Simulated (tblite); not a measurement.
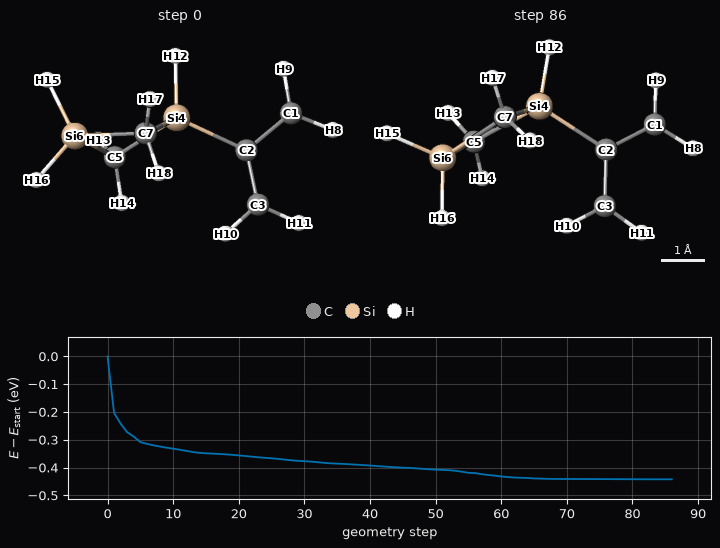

First and last geometry of a relaxation of C₅H₁₁Si₂ (multiplicity 2), with the history of the run. Style: ball-and-stick. Shown from a free direction.

Level of theory: GFN2-xTB geometry optimisation, gas phase (tblite). 

What do the curves and the structures tell?

Answer. It converged. The energy falls by 0.442 eV in 86 geometry steps. The atom that moves furthest after the best rigid fit is H15 (1.43 Å). Largest moves by element: H 1.43 Å, Si 0.55 Å, C 0.39 Å. Near-neighbour distances that change, for instance: C1–C2 1.462 → 1.376 Å, C2–Si4 1.847 → 1.895 Å, C2–C3 1.331 → 1.378 Å, Si4–H12 1.500 → 1.469 Å. Bond angles that change, for instance: Si4–C7–Si6 85.5° → 92.0°, Si4–C5–Si6 85.7° → 92.0°, C3–C2–Si4 123.8° → 118.5°. The run took 0.72 s on 1 thread of Arm Neoverse V1 (shared host).

| step | E − E(0), eV |
| --- | --- |
| 0 | 0.0000 |
| 1 | -0.2033 |
| 2 | -0.2420 |
| 3 | -0.2726 |
| 4 | -0.2884 |
| 5 | -0.3082 |
| 6 | -0.3145 |
| 7 | -0.3197 |
| 8 | -0.3241 |
| 9 | -0.3283 |
| 10 | -0.3318 |
| 14 | -0.3468 |
| 18 | -0.3522 |
| 22 | -0.3605 |
| 26 | -0.3684 |
| 30 | -0.3768 |
| 34 | -0.3844 |
| 38 | -0.3894 |
| 42 | -0.3957 |
| 46 | -0.4007 |
| 50 | -0.4071 |
| 54 | -0.4145 |
| 58 | -0.4262 |
| 62 | -0.4356 |
| 66 | -0.4395 |
| 70 | -0.4408 |
| 74 | -0.4411 |
| 78 | -0.4414 |
| 82 | -0.4418 |
| 86 | -0.4419 |
